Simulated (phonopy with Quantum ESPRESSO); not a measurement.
# Atomic motion in the optical modes of SnCl₂

A single layer of SnCl₂ with a hexagonal cell, 3.0 Å from its lowest to its highest nuclei. The arrows show how the atoms move in two of the vibrations at the zone centre; half a period later all arrows turn round. Modes computed with LDA in Quantum ESPRESSO and phonopy from the forces in 1 × 1 × 1 supercells with displaced atoms (6 × 6 × 1 k-points for the unit cell).

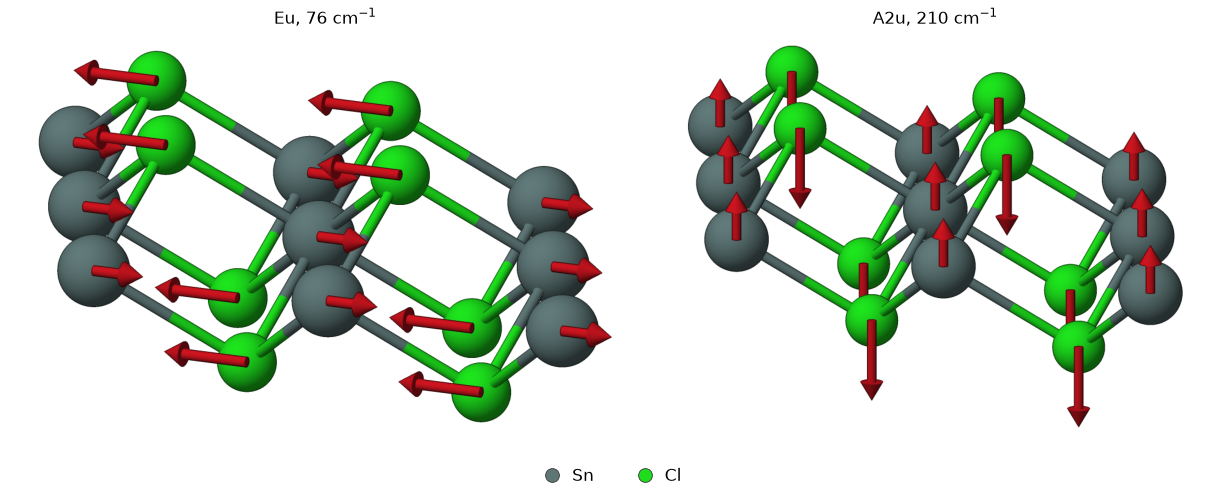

The Eu mode at 76 cm⁻¹ is twofold, so the motion can also point elsewhere; in it Cl has 63 % of the kinetic energy. The A2u mode at 210 cm⁻¹: Cl has 63 % of the kinetic energy.

[This study's Quantum ESPRESSO runs used version 7.5.]
